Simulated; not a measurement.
# Mo2S4 sheet: levels of theory

The task, for Mo2S4 sheet: compare levels of theory; the runs are relaxing the atoms and single point.

Computed with an electronic-structure code (DFT PBE+D3(BJ), scalar-relativistic, plane waves, PAW, and further levels as typed in the inputs, unless a step's input says otherwise).

**1. The structure to begin with**

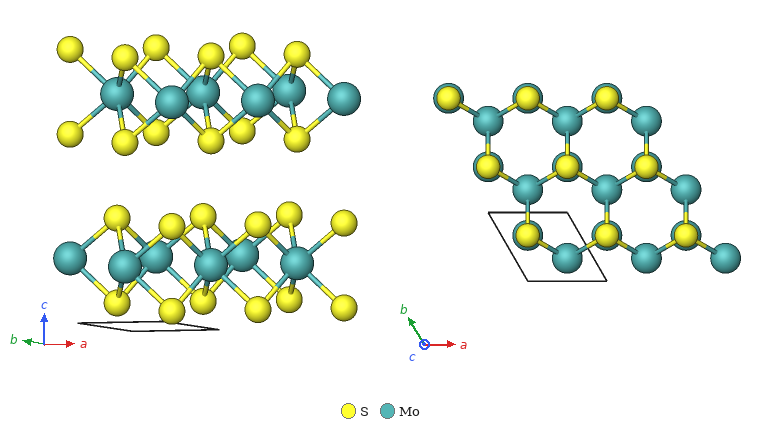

Start, viewed from the side (left, normal up) and from above (right); sulfur yellow, molybdenum teal. 3×3×1 cells are drawn.

As a file:

```cif
data_structure
_symmetry_space_group_name_H-M 'P-3m1'
_symmetry_Int_Tables_number 164
_cell_length_a 3.1916
_cell_length_b 3.1916
_cell_length_c 27.2770
_cell_angle_alpha 90.000
_cell_angle_beta 90.000
_cell_angle_gamma 120.000
_cell_volume 240.63
loop_
_atom_site_label
_atom_site_type_symbol
_atom_site_symmetry_multiplicity
_atom_site_Wyckoff_symbol
_atom_site_fract_x
_atom_site_fract_y
_atom_site_fract_z
_atom_site_occupancy
S1 S 2 d 0.66667 0.33333 0.32995 1
Mo1 Mo 2 d 0.33333 0.66667 0.38732 1
S2 S 2 d 0.66667 0.33333 0.44470 1
```

**2. Relaxing the atoms: Mo2S4 sheet, no spin**

Input file input.yaml:

```yaml
crystal:
  lattice:
    - [3.1916, 0.0, 0.0]
    - [-1.5958, 2.7640066787, 0.0]
    - [0.0, 0.0, 27.277]
  atoms:
    - { symbol: S, position: [0.6666666667, 0.3333333333, 0.3299483081] }
    - { symbol: Mo, position: [0.3333333333, 0.6666666667, 0.3873226528] }
    - { symbol: S, position: [0.6666666667, 0.3333333333, 0.4446969975] }
    - { symbol: S, position: [0.3333333333, 0.6666666667, 0.5553030025] }
    - { symbol: Mo, position: [0.6666666667, 0.3333333333, 0.6126773472] }
    - { symbol: S, position: [0.3333333333, 0.6666666667, 0.6700516919] }
  periodic: [true, true, false]
scf:
  occupations: { method: gaussian, width: 0.02 }
  n_extra_bands: 6
output:
  forces: true
  stress: false
  write_density: true
  write_potential: true
  elf: true
  volumetric_format: npy
kpoints:
  mp_grid: { grid: [12, 12, 1] }
hamiltonian:
  xc: pbe
  dispersion: d3bj
relax:
  f_tol: 0.004
  max_steps: 100
```

Started as:

```
> dft run input.yaml --threads 4 --pin off --max-ram 12288MiB --backend cpu --events-out ev --progress --plain --runs-dir out
```

What it wrote, shortened:

```text
Warning: crystal.periodic: the lattice vector that does not repeat stood 0.000° off the slab's normal, 27.277 Å along it as the deck builds it. The run solves the slab on a vector along the normal, 42.354 Å long, with every atom where it was (on the deck's vector they left 18.00 Å outside [...]
Warning: RAYON_NUM_THREADS=4 ignored (pool sized by the plan → 4); use --threads N
[...]
scf.n_extra_bands = 6 over 26 filled bands (N_el = 52.0): the run solves 32 bands
[...]
Pseudopotentials: kind: paw
Pseudopotential: S, paw, valence charge 6, recommended cutoff 420 eV (normal), S.paw
Pseudopotential: Mo, paw, valence charge 14, recommended cutoff 420 eV (normal), Mo.paw
Functional definition: PBE
[...]
Crystal: 6 atoms, lattice volume = 373.630 Å³
Basis set: ecut = 420 eV, 7389 PW (Γ), exchange–correlation on 48×48×576 points (8 copies of the dense FFT grid, shifted against one another)
Bands: 32, of which v1, the nominal top of the filled ones, is band 26 counted from 1 (25 counted from 0)
Symmetry: 12 space group operations
Space group: P-3m1 (ITA 164), of the structure as read, at distance tolerance 7.2e-5 Å
k-points: 19 of 144
[...]
SCF iter   1: F=—  HF=-13527.753551 eV  |F-HF|=—  |Δ(HF+E_count)|=         —  Δρ=3.05e-3  dr2=7.33e-2  ethr=1.77e-3  ⟨swp⟩=15.4  Hψ=4929  notcnv=0
[...]
relax step   1: F+E_penalty+E_count = -13527.76399832 eV  Δ(F+E_penalty+E_count) = +0.000e0 eV  max|allowed force component| = 1.991e-1 eV/Å  Δτ_max = 0.0000 Å  (8 SCF iters, dr2 threshold 4.00e-7 eV, accepted)
[...]
relax step   3: F+E_penalty+E_count = -13527.77098430 eV  Δ(F+E_penalty+E_count) = -6.986e-3 eV  max|allowed force component| = 1.380e-2 eV/Å  Δτ_max = 0.0650 Å  (9 SCF iters, dr2 threshold 1.00e-7 eV, accepted)
[...]
relax step   4: F+E_penalty+E_count = -13527.77100097 eV  Δ(F+E_penalty+E_count) = -1.667e-5 eV  max|allowed force component| = 2.997e-3 eV/Å  Δτ_max = 0.0025 Å  (8 SCF iters, accepted)
NSCF: frozen V_eff on 19 k-points
[...]
SCF converged after 8 iterations
Free energy (F): -13527.771001 eV
[...]
E sigma→0 (E₀):  -13527.771001 eV
Fermi energy:    -4.855251 eV
[...]
--- Forces (eV/Å), atoms counted from 1 ---
  atom   1  S      0.00000000    -0.00000000    -0.00153720
  atom   2  Mo     0.00000000    -0.00000000     0.00299721
  atom   3  S      0.00000000    -0.00000000    -0.00162773
  atom   4  S      0.00000000     0.00000000     0.00162773
  atom   5  Mo    -0.00000000     0.00000000    -0.00299721
  atom   6  S      0.00000000     0.00000000     0.00153720
[...]
--- Band table (eV; the first three rows and the last of 19) ---
[...]
--- Relaxed structure (4 steps of the walk, 3 accepted, 0 SCFs on fresh bases) ---
  F+E_penalty+E_count = -13527.77100097 eV   max|allowed force component| = 2.997e-3 eV/Å
  cell:  # Å, volume = 373.6302 Å³
    - [3.1915999999893687, 0.0, 0.0]
    - [-1.5957999999946844, 2.7640066787092072, 0.0]
    - [0.0, 0.0, 42.353999999825206]
  atoms:
    - { symbol: S, position: [0.6666666666666666, 0.3333333333333333, 0.21408809374461343] }
    - { symbol: Mo, position: [0.3333333333333333, 0.6666666666666666, 0.2507851883426773] }
    - { symbol: S, position: [0.6666666666666666, 0.3333333333333333, 0.28744871874079453] }
    - { symbol: S, position: [0.3333333333333333, 0.6666666666666666, 0.3565754584352117] }
    - { symbol: Mo, position: [0.6666666666666666, 0.3333333333333333, 0.3932389888333289] }
    - { symbol: S, position: [0.3333333333333333, 0.6666666666666666, 0.4299360834313929] }
```

It took 6.5 s on 4 threads of AMD EPYC 9R45 (Zen 5), shared host; peak memory 0.88 GiB.

Relaxation path:

| step | E - E(step 1) (eV/cell) | largest force component (eV/Å) |
| --- | --- | --- |
| 1 | 0.0000 | 0.1991 |
| 2 | 0.0032 | 0.0758 |
| 3 | -0.0070 | 0.0138 |
| 4 | -0.0070 | 0.0030 |

Step 1 is the start. Step 2 was tried and not accepted.

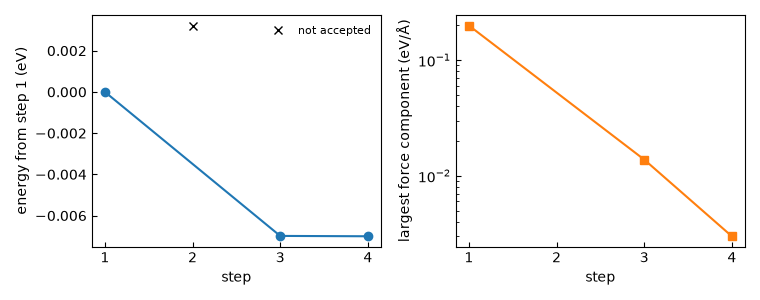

Energy and largest force along the relaxation.

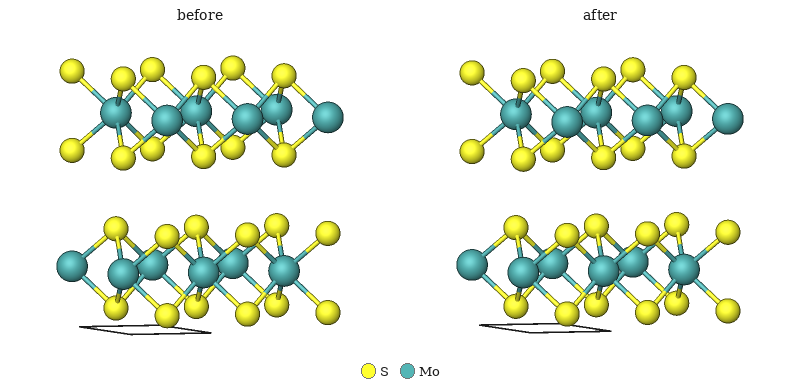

The structure before (left) and after (right) the relaxation, drawn at the same scale. The change is too small to see at this scale.

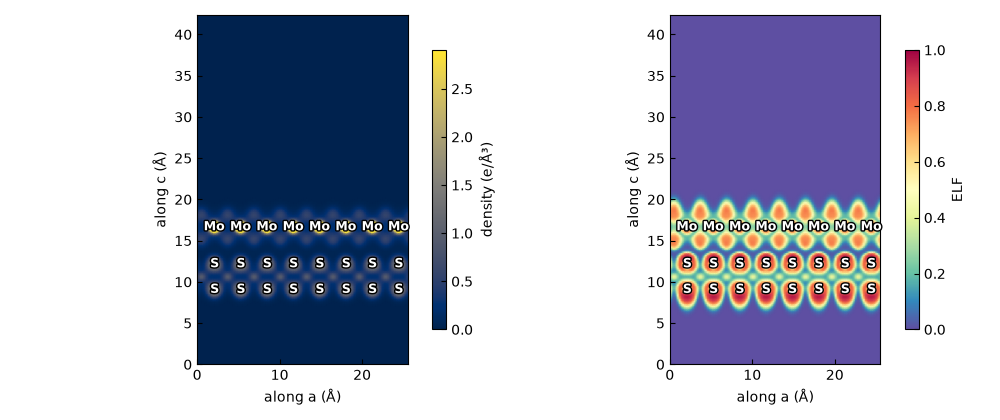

Density (left) and ELF (right) in a lattice plane of the grid's cell (edges 3.19 and 42.35 Å, at 0.333 of the third edge), which holds S and Mo. Only atoms in the plane are labelled; the density scale stops at 2.90 e/Å³. Both are smooth fields of the valence electrons: close to the nuclei they are not physical.

Outside the cores ELF peaks at 0.96 beside S, off the lines to its neighbours, 0.9 Å from S; 0.87 on the S–Mo line, 0.8 Å from S.

**3. Single point: LDA with spin-orbit coupling**

It takes the final geometry of step 2.

Input file input.yaml:

```yaml
crystal:
  lattice:
    - [3.1916, 0.0, 0.0]
    - [-1.5958, 2.7640066787, 0.0]
    - [0.0, 0.0, 42.3539999998]
  atoms:
    - { symbol: S, position: [0.6666666667, 0.3333333333, 0.2140880937] }
    - { symbol: Mo, position: [0.3333333333, 0.6666666667, 0.2507851883] }
    - { symbol: S, position: [0.6666666667, 0.3333333333, 0.2874487187] }
    - { symbol: S, position: [0.3333333333, 0.6666666667, 0.3565754584] }
    - { symbol: Mo, position: [0.6666666667, 0.3333333333, 0.3932389888] }
    - { symbol: S, position: [0.3333333333, 0.6666666667, 0.4299360834] }
  periodic: [true, true, false]
scf:
  occupations: { method: gaussian, width: 0.01 }
  n_extra_bands: 8
output:
  eigenvalues: true
  eigenstates:
    kpoints:
      - [0.333333, 0.333333, 0.0]
      - [0.0, 0.0, 0.0]
      - [0.166667, 0.166667, 0.0]
      - [0.175, 0.175, 0.0]
      - [0.183333, 0.183333, 0.0]
    top_band: c8
    e_range: [-2.5, 3]
kpoints:
  mp_grid: { grid: [12, 12, 1] }
hamiltonian:
  xc: lda
  pseudopotentials: { kind: paw_fr }
magnetization:
  noncollinear: true
  spin_orbit: true
```

Started as:

```
> dft run input.yaml --threads 4 --pin off --max-ram 12288MiB --backend cpu --events-out ev --progress --plain --runs-dir out
```

What it wrote, shortened:

```text
Warning: RAYON_NUM_THREADS=4 ignored (pool sized by the plan → 4); use --threads N
scf.n_extra_bands = 8 over 52 filled bands (N_el = 52.0): the run solves 60 bands
[...]
Pseudopotentials: kind: paw_fr
Pseudopotential: S, paw_fr, valence charge 6, recommended cutoff 420 eV (normal), S.paw#standard-fr
Pseudopotential: Mo, paw_fr, valence charge 14, recommended cutoff 420 eV (normal), Mo.paw#standard-fr
Functional definition: SPW92
[...]
non-collinear run that drives no moment, with spin-orbit: no starting moment large enough to seed its density (crystal.atoms[].spin), no starting occupations that ask for one, no magnetisation constraint and no magnetic field, so the semilocal B_xc is pinned to zero
Crystal: 6 atoms, lattice volume = 373.630 Å³
Basis set: ecut = 420 eV, 7389 PW (Γ)
Bands: 60, of which v1, the nominal top of the filled ones, is band 52 counted from 1 (51 counted from 0)
[...]
SCF iter  11: F=-13171.827481 eV  HF=-13171.827481 eV  |F-HF|=3.20e-8  |Δ(HF+E_count)|=   5.55e-7  Δρ=4.46e-6  dr2=5.98e-8  dr2_m=0.00e0 (ungated)  ethr=1.92e-10  |M|=0.00e0 ∫|m|=0.00e0 μB  |m|>n=0.0e0 m-floor=0.0e0 τ_xc=0.0e0  ⟨swp⟩=15.1  Hψ=3103  notcnv=0
[...]
NSCF: frozen V_eff on 5 k-points
SCF converged after 11 iterations
Magnetization: |M| = 0.0000 μB,  M = (+0.0000, +0.0000, +0.0000) μB
Absolute magnetization: 0.0000 μB (∫|m|)
  site 0: m = (+0.0000, +0.0000, +0.0000) μB, |m| = 0.0000 μB  (R = 0.99 Å)
  site 1: m = (+0.0000, +0.0000, +0.0000) μB, |m| = 0.0000 μB  (R = 0.99 Å)
  site 2: m = (+0.0000, +0.0000, +0.0000) μB, |m| = 0.0000 μB  (R = 0.99 Å)
  site 3: m = (+0.0000, +0.0000, +0.0000) μB, |m| = 0.0000 μB  (R = 0.99 Å)
  site 4: m = (+0.0000, +0.0000, +0.0000) μB, |m| = 0.0000 μB  (R = 0.99 Å)
  site 5: m = (+0.0000, +0.0000, +0.0000) μB, |m| = 0.0000 μB  (R = 0.99 Å)
Free energy (F): -13171.827481 eV
[...]
E sigma→0 (E₀):  -13171.827481 eV
Fermi energy:    -5.083059 eV
[...]
--- Band table (eV; the first three rows and the last of 19) ---
[...]
```

It took 14 s on 4 threads of AMD EPYC 9R45 (Zen 5), shared host; peak memory 1.9 GiB.

**4. Single point: r2SCAN with spin-orbit coupling**

It takes the final geometry of step 2.

Edit input.yaml of step 3 so:

```diff
@@ -30,3 +30,3 @@
 hamiltonian:
-  xc: lda
+  xc: r2scan
   pseudopotentials: { kind: paw_fr }
```

Started as:

```
> dft run input.yaml --threads 4 --pin off --max-ram 12288MiB --backend cpu --events-out ev --progress --plain --runs-dir out
```

What it wrote, shortened:

```text
Warning: RAYON_NUM_THREADS=4 ignored (pool sized by the plan → 4); use --threads N
scf.n_extra_bands = 8 over 52 filled bands (N_el = 52.0): the run solves 60 bands
[...]
Pseudopotentials: kind: paw_fr
Pseudopotential: S, paw_fr, valence charge 6, recommended cutoff 500 eV (meta_gga), S.paw#standard-fr
Pseudopotential: Mo, paw_fr, valence charge 14, recommended cutoff 500 eV (meta_gga), Mo.paw#standard-fr
Functional definition: r2SCAN
[...]
non-collinear run that drives no moment, with spin-orbit: no starting moment large enough to seed its density (crystal.atoms[].spin), no starting occupations that ask for one, no magnetisation constraint and no magnetic field, so the semilocal B_xc is pinned to zero
Crystal: 6 atoms, lattice volume = 373.630 Å³
Basis set: ecut = 500 eV, 9437 PW (Γ), exchange–correlation on 96×96×1280 points (64 copies of the dense FFT grid, shifted against one another)
[...]
NSCF: frozen V_eff on 5 k-points
SCF converged after 13 iterations
Magnetization: |M| = 0.0000 μB,  M = (+0.0000, +0.0000, +0.0000) μB
Absolute magnetization: 0.0000 μB (∫|m|)
  site 0: m = (+0.0000, +0.0000, +0.0000) μB, |m| = 0.0000 μB  (R = 0.99 Å)
  site 1: m = (+0.0000, +0.0000, +0.0000) μB, |m| = 0.0000 μB  (R = 0.99 Å)
  site 2: m = (+0.0000, +0.0000, +0.0000) μB, |m| = 0.0000 μB  (R = 0.99 Å)
  site 3: m = (+0.0000, +0.0000, +0.0000) μB, |m| = 0.0000 μB  (R = 0.99 Å)
  site 4: m = (+0.0000, +0.0000, +0.0000) μB, |m| = 0.0000 μB  (R = 0.99 Å)
  site 5: m = (+0.0000, +0.0000, +0.0000) μB, |m| = 0.0000 μB  (R = 0.99 Å)
Free energy (F): -13551.597163 eV
[...]
E sigma→0 (E₀):  -13551.597163 eV
Fermi energy:    -5.004622 eV
[...]
--- Band table (eV; the first three rows and the last of 19) ---
[...]
  the weakly bound empty levels are not read free of the cell's end (spinor_tau)
```

Run time: 32 s. Hardware: 4 threads of AMD EPYC 9R45 (Zen 5), shared host; peak memory 3.1 GiB.

**5. Results**

| step | level | energy (eV) | gap on the mesh (eV) | time |
| --- | --- | --- | --- | --- |
| 2 | PBE+D3(BJ) | -13527.771 | 1.01 | 6.5 s |
| 3 | LDA with spin-orbit coupling | -13171.827 | 0.98 | 14 s |
| 4 | r2SCAN with spin-orbit coupling | -13551.597 | 1.08 | 32 s |

Totals of different systems or levels have different zeros; only balanced differences at one level mean anything.

The gap on the mesh runs from 0.98 eV with LDA with spin-orbit coupling to 1.08 eV with r2SCAN with spin-orbit coupling.
